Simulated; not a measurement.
## CsCl: single-point calculation

The run: single-point calculation of CsCl (Fm-3m, 2 atoms in the cell). Method and program: DFT, r2SCAN, plane waves, PAW, no spin polarisation.

The structure was built on a prototype by a generator. The geometry comes from this level: r2SCAN. It belongs to a series of runs on one base structure; here: drawn settings.

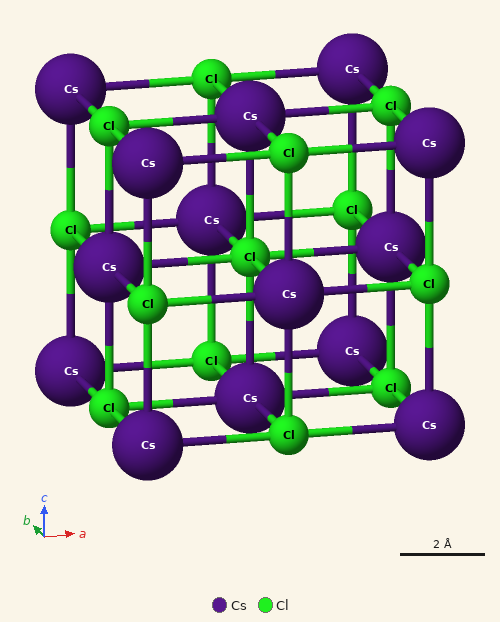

Figure 1. The structure as given in the input (ball-and-stick view of the cell 4 times as large as that of the calculation, set on its symmetry axes, seen at an oblique angle). Near neighbours in the crystal (not all of them lie inside the picture): Cs has 6 Cl at 3.50 Å; Cl has 6 Cs at 3.50 Å.

Key numbers:

- outcome: converged
- space group (tolerance 0.01 Å): Fm-3m (225)
- electrons treated: 16
- free energy: −6773.9305 eV
- Fermi energy: 0.770 eV
- gap on the k-point mesh: 5.49 eV
- hardware: 4 threads of Arm Neoverse V1, 24 GiB of memory available, shared host
- wall time: 13 s (CPU time 52 s)
- peak memory: 0.7 GiB

Remarks:

Settings chosen away from the usual ones: drawn settings.

Input:
```yaml
crystal:
  lattice:
    - [0.0, 3.5022896371, 3.5022896371]
    - [3.5022896371, 0.0, 3.5022896371]
    - [3.5022896371, 3.5022896371, 0.0]
  atoms:
    - { symbol: Cs, position: [0.0, 0.0, 0.0] }
    - { symbol: Cl, position: [0.5, 0.5, 0.5] }
kpoints:
  mp_grid: { grid: [6, 6, 6] }
hamiltonian:
  xc: r2scan
scf:
  occupations: { method: fixed }
output:
  optics:
    e_range: [0, 20]
    de: 0.1
    sigma: 0.05
    scissors: 0.6
    scheme: fermi_dirac
    bands: scf
  write_density: true
  write_potential: true
  elf: true
  volumetric_format: npy
```

Run as:
```bash
dft run input.yaml --threads 4 --pin off --max-ram 3686MiB --backend cpu --events-out ev --progress --plain --runs-dir out
```

Log:
```
Engine: dft, aarch64-unknown-linux-gnu
Pseudopotentials: kind: paw
Pseudopotential: Cs, paw, valence charge 9, recommended cutoff 500 eV (meta_gga), Cs.paw
Pseudopotential: Cl, paw, valence charge 7, recommended cutoff 500 eV (meta_gga), Cl.paw
Functional definition: r2SCAN
  parameter k0 = 0.174
  parameter k1 = 0.065
  parameter a1 = 4.9479
  exchange = r2scan_x(k0 = k0, k1 = k1, a1 = a1)
  correlation = r2scan_c
Crystal: 2 atoms, lattice volume = 85.918 Å³
Basis set: ecut = 500 eV, 2133 PW (Γ), exchange–correlation on 160×160×160 points (64 copies of the dense FFT grid, shifted against one another)
Bands: 12, of which v1, the nominal top of the filled ones, is band 8 counted from 1 (7 counted from 0)
Symmetry: 48 space group operations
Space group: Fm-3m (ITA 225), of the structure as read, at distance tolerance 4.4e-5 Å
k-points: 16 of 216
Non-local potential: Cs, projectors of the file, l = 0: 3, l = 1: 2, l = 2: 2, l = 3: 2
Non-local potential: Cl, projectors of the file, l = 0: 2, l = 1: 2, l = 2: 2
PAW form: soft (Blöchl's): semilocal exchange-correlation on the pseudo side does not see the compensation charge
PAW frozen core: Cs, regenerated for the run's functional (the file was generated under x = pbe(κ = 0.804, μ = 0.2195149727645171), c = pbe(β = 0.06672455060314922))
PAW frozen core: Cl, regenerated for the run's functional (the file was generated under x = pbe(κ = 0.804, μ = 0.2195149727645171), c = pbe(β = 0.06672455060314922))
PAW one-centre angular grid: Cs, 302 points (default); XC on 160 Gauss nodes
PAW one-centre angular grid: Cl, 302 points (default); XC on 160 Gauss nodes
Initial density: superposition of atomic densities (neutral atoms: chi_scale 0, normalization atom), corrected by the library's trained network
Initial wavefunctions: pseudopotential atomic-orbital guess
Functional: x = r2scan, c = r2scan; τ floored in thin density (d = 2e-4 eV/Å³)
SCF iter   1: F=—  HF=-6773.908906 eV  |F-HF|=—  |Δ(HF+E_count)|=         —  Δρ=3.36e-3  dr2=7.39e-3  dr2_τ=1.25e-3  ethr=1.77e-3  ⟨swp⟩=6.1  Hψ=1101  notcnv=0  defer=30
preconditioner: auto → none  [insulator: Δε(μ)=5.564 eV  Ē_g=12.661 eV  n_scr=14 (ndim 8)  ℏωp=15.0 eV  f_vac=0.104  ε∞_Penn≈2.4]
SCF iter   2: F=—  HF=-6773.930453 eV  |F-HF|=—  |Δ(HF+E_count)|=   2.15e-2  Δρ=1.39e-3  dr2=9.91e-4  dr2_τ=9.47e-5  ethr=4.62e-5  ⟨swp⟩=3.0  Hψ=513  notcnv=0  defer=30
SCF iter   3: F=—  HF=-6773.930538 eV  |F-HF|=—  |Δ(HF+E_count)|=   8.50e-5  Δρ=4.75e-4  dr2=1.45e-4  dr2_τ=2.93e-5  ethr=6.19e-6  ⟨swp⟩=2.6  Hψ=354  notcnv=0  defer=30
SCF iter   4: F=—  HF=-6773.930530 eV  |F-HF|=—  |Δ(HF+E_count)|=   7.58e-6  Δρ=1.43e-4  dr2=9.14e-6  dr2_τ=9.57e-7  ethr=9.08e-7  ⟨swp⟩=2.0  Hψ=283  notcnv=0  defer=30
SCF iter   5: F=—  HF=-6773.930535 eV  |F-HF|=—  |Δ(HF+E_count)|=   5.00e-6  Δρ=1.84e-5  dr2=2.69e-7  dr2_τ=1.52e-8  ethr=5.71e-8  ⟨swp⟩=2.6  Hψ=320  notcnv=0  defer=19
SCF iter   6: F=—  HF=-6773.930534 eV  |F-HF|=—  |Δ(HF+E_count)|=   1.54e-6  Δρ=2.88e-6  dr2=8.91e-9  dr2_τ=6.30e-10  ethr=1.68e-9  ⟨swp⟩=2.1  Hψ=304  notcnv=0
SCF iter   7: F=—  HF=-6773.930534 eV  |F-HF|=—  |Δ(HF+E_count)|=   5.72e-9  Δρ=6.61e-7  dr2=5.99e-10  dr2_τ=5.00e-11  ethr=5.57e-11  ⟨swp⟩=2.0  Hψ=319  notcnv=0
SCF iter   8: F=—  HF=-6773.930534 eV  |F-HF|=—  |Δ(HF+E_count)|=  8.82e-11  Δρ=1.28e-7  dr2=2.68e-11  dr2_τ=3.82e-13  ethr=3.74e-12  ⟨swp⟩=2.0  Hψ=300  notcnv=0
SCF iter   9: F=-6773.930534 eV  HF=-6773.930534 eV  |F-HF|=5.46e-12  |Δ(HF+E_count)|=  9.09e-13  Δρ=1.63e-8  dr2=3.67e-13  dr2_τ=8.82e-15  ethr=1.00e-12  ⟨swp⟩=4.9  Hψ=805  notcnv=0
SCF 1 converged in 9 iterations: F = -6773.930534 eV  dr2 = 3.67e-13
  greatest PAW one-centre occupation: 0.928 electrons in one spin orbital (limit 2), on the Cl atom at site 1 (counted from 0), in its partial waves of l = 0
```

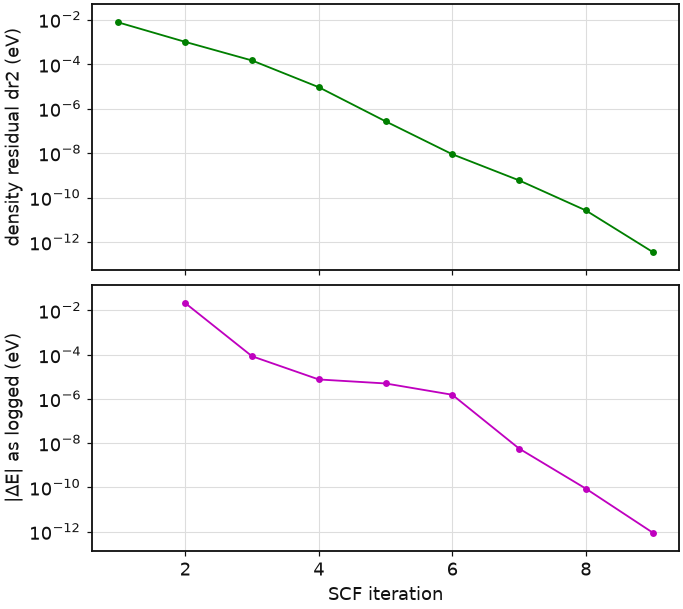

Figure 2. Convergence of the self-consistent field: density residual dr2 and size of the energy change against the SCF iteration. The residual falls at every step.

```
Optics k sum: 0 of 16 k-points
Optics k sum: 1 of 16 k-points
Optics k sum: 2 of 16 k-points
Optics k sum: 3 of 16 k-points
Optics k sum: 4 of 16 k-points
Optics k sum: 5 of 16 k-points
Optics k sum: 6 of 16 k-points
Optics k sum: 7 of 16 k-points
Optics k sum: 8 of 16 k-points
Optics k sum: 9 of 16 k-points
Optics k sum: 10 of 16 k-points
Optics k sum: 11 of 16 k-points
Optics k sum: 12 of 16 k-points
Optics k sum: 13 of 16 k-points
Optics k sum: 14 of 16 k-points
Optics k sum: 15 of 16 k-points
Optics k sum: 16 of 16 k-points
Optics k sum: 0 of 16 k-points
Optics k sum: 1 of 16 k-points
Optics k sum: 2 of 16 k-points
Optics k sum: 3 of 16 k-points
Optics k sum: 4 of 16 k-points
Optics k sum: 5 of 16 k-points
Optics k sum: 6 of 16 k-points
Optics k sum: 7 of 16 k-points
Optics k sum: 8 of 16 k-points
Optics k sum: 9 of 16 k-points
Optics k sum: 10 of 16 k-points
Optics k sum: 11 of 16 k-points
Optics k sum: 12 of 16 k-points
Optics k sum: 13 of 16 k-points
Optics k sum: 14 of 16 k-points
Optics k sum: 15 of 16 k-points
Optics k sum: 16 of 16 k-points
NSCF: frozen V_eff on 1 k-points
NSCF: frozen V_eff on 1 k-points
SCF converged after 9 iterations
Free energy (F): -6773.930534 eV
Harris-Foulkes:  -6773.930534 eV  (|F-HF|=5.46e-12)
Internal energy: -6773.930534 eV  (E = F + TS)
E sigma→0 (E₀):  -6773.930534 eV
Fermi energy:    0.770240 eV
--- Per-component energies (eV) ---
  E_band       = -88.007491
  E_kinetic    = 304.009779
  E_local      = -533.684783  (includes V_loc(G=0)·N_el)
  E_nonlocal   = 57.475168
  E_hartree    = 179.658594
  E_xc         = -267.728218
  E_vxc        = -274.139995  (∫ρ·V_xc dr)
  E_paw        = -5759.795322  (= ΣΔE_a)
  E_vpaw       = -15.036390  (= ΣTr[D̂ρ^β])
  E_aug_tail   = 0.000036  (compensation charges beyond the density's cutoff)
  E_vtau       = 14.051499  (kinetic-family band-sum trace: ∫τ·v_τ [+ j·A + Jᵃ·Aᵃ] dr)
  E_ewald      = -753.779260
  E_core_change = -0.086528  (= ΣΔE_core)
  E_smearing   = -0.000000  (= −TS)
  E_closure    = -0.000000  (closes the sum)
  Σ components = -6773.930534   (vs F -6773.930534, Δ=0.00e0)
--- Band table (eV; the first three rows and the last of 16) ---
  k-point 0: bands = ["-18.6370", "-11.6544", "-4.9959", "-4.9959", "-4.9959", "0.7459", "0.7459", "0.7459", "6.2560", "8.3467", "8.3467", "8.3467"]
  k-point 1: bands = ["-18.6278", "-11.6702", "-5.0228", "-4.9985", "-4.9985", "0.5721", "0.6580", "0.6580", "6.8200", "8.1767", "8.6549", "8.6549"]
  k-point 2: bands = ["-18.6094", "-11.7020", "-5.0765", "-5.0033", "-5.0033", "0.2751", "0.4914", "0.4914", "7.9191", "8.3461", "9.4768", "9.4768"]
  k-point 15: bands = ["-18.5909", "-11.6774", "-5.3523", "-5.2265", "-5.0561", "0.4748", "0.7503", "0.7522", "7.3390", "8.9677", "9.4108", "10.9877"]
```

File v_z.tsv:
```
# z_ang	v_es[eV]	v_tot[eV]
# format = dft-planar-average/11
# xc	r2scan
# density_cutoff_ev	2000
# datasets	Cs=:simpson_from_first_knot:soft:shift=0	Cl=:simpson_from_first_knot:soft:shift=0
# lattice	0.000000000	3.502289637	3.502289637
# lattice	3.502289637	0.000000000	3.502289637
# lattice	3.502289637	3.502289637	0.000000000
# sites	2
# site	55	0.000000000	0.000000000	0.000000000
# site	17	3.502289637	3.502289637	3.502289637
0.000000	6.623072e-1	-7.762338e0
0.123825	7.039670e-1	-7.681819e0
0.247649	8.284069e-1	-7.455119e0
0.371474	1.036401e0	-7.114250e0
0.495299	1.330489e0	-6.670582e0
0.619123	1.717408e0	-6.107259e0
0.742948	2.203366e0	-5.435550e0
0.866772	2.786901e0	-4.693380e0
0.990597	3.442798e0	-3.906128e0
1.114422	4.111431e0	-3.121096e0
1.238246	4.696065e0	-2.454639e0
1.362071	5.087283e0	-2.035123e0
1.485896	5.180607e0	-1.952569e0
1.609720	4.960159e0	-2.212201e0
1.733545	4.522276e0	-2.733825e0
1.857370	3.983086e0	-3.403245e0
1.981194	3.443205e0	-4.101645e0
2.105019	2.970000e0	-4.754387e0
2.228843	2.604358e0	-5.292402e0
2.352668	2.372063e0	-5.634007e0
2.476493	2.292310e0	-5.745924e0
2.600317	2.372063e0	-5.634007e0
2.724142	2.604358e0	-5.292402e0
2.847967	2.970000e0	-4.754387e0
2.971791	3.443205e0	-4.101645e0
3.095616	3.983086e0	-3.403245e0
3.219441	4.522276e0	-2.733825e0
3.343265	4.960159e0	-2.212201e0
3.467090	5.180607e0	-1.952569e0
3.590914	5.087283e0	-2.035123e0
3.714739	4.696065e0	-2.454639e0
3.838564	4.111431e0	-3.121096e0
3.962388	3.442798e0	-3.906128e0
4.086213	2.786901e0	-4.693380e0
4.210038	2.203366e0	-5.435550e0
4.333862	1.717408e0	-6.107259e0
4.457687	1.330489e0	-6.670582e0
4.581512	1.036401e0	-7.114250e0
4.705336	8.284069e-1	-7.455119e0
4.829161	7.039670e-1	-7.681819e0
```

File optics_head.txt:
```
# E[eV]	eps2_xx	eps2_yy	eps2_zz	eps2_xy	eps2_xz	eps2_yz	eps1_xx	eps1_yy	eps1_zz	eps1_xy	eps1_xz	eps1_yz	loss_summed_bands_xx	loss_summed_bands_yy	loss_summed_bands_zz
# format = dft-optics/6
# eps_inf(xx yy zz) = 1.804087 1.804087 1.804087
# eps_inf_bands = summed_by_request
# eps_inf_summed_bands(xx yy zz) = 1.804087 1.804087 1.804087
# k_sum = mesh_cells
# eps2_relative_error = 0.0056
# eps_inf_relative_error = 0.0037
# f_sum_n_eff(xx yy zz) = 5.954702 5.954702 5.954702 of n_electrons = 16.000000
# f_sum_n_eff_momentum_only(xx yy zz) = 5.704546 5.704546 5.704546
# loss_f_sum_n_eff(xx yy zz) = 6.278606 6.278606 6.278606
# perfect_screening_sum(xx yy zz) = 0.445703 0.445703 0.445703
# perfect_screening_sum_on_rows(xx yy zz) = 0.238207 0.238207 0.238207
# the maxima of the summed bands' own loss function (the loss_summed_bands columns) are measured between the rows too: peak_sampling_summed_bands says what part of their heights the rows count for, and missed_extrema_summed_bands lists those of which they count for under four fifths, the half width
# peak_sampling_summed_bands_xx(least_part_sampled least_sampled_at_ev n_extrema n_missed) = 3.264687e-8 17.535680786244196 9 1
# missed_extrema_summed_bands_xx_0(kind at_ev height curvature_half_width_ev lorentzian_area_ev part_sampled) = finite 17.535680786244196 2.972220e5 6.446963e-6 6.019854e0 3.264687e-8
# peak_sampling_summed_bands_yy(least_part_sampled least_sampled_at_ev n_extrema n_missed) = 3.264687e-8 17.535680786244193 9 1
# missed_extrema_summed_bands_yy_0(kind at_ev height curvature_half_width_ev lorentzian_area_ev part_sampled) = finite 17.535680786244193 2.972220e5 6.446963e-6 6.019854e0 3.264687e-8
# peak_sampling_summed_bands_zz(least_part_sampled least_sampled_at_ev n_extrema n_missed) = 3.264687e-8 17.535680786244193 9 1
# missed_extrema_summed_bands_zz_0(kind at_ev height curvature_half_width_ev lorentzian_area_ev part_sampled) = finite 17.535680786244193 2.972220e5 6.446963e-6 6.019854e0 3.264687e-8
# n_bands = 12
# the loss_summed_bands columns' heights are not shown to be converged in n_bands (the SCF's count)
# valid_up_to_ev = 7.700776
# loss_band_truncation_warned_of = loss_summed_bands_xx loss_summed_bands_yy loss_summed_bands_zz
# least_direct_gap_ev = 5.510088e0 at k(fractional) = 0.000000 0.000000 0.000000, k_point = 0, channel = 0, bands = 7 8 (counted from 0)
# evaluated_top_ev = 31.400000
# all_electron_strengths = true
```
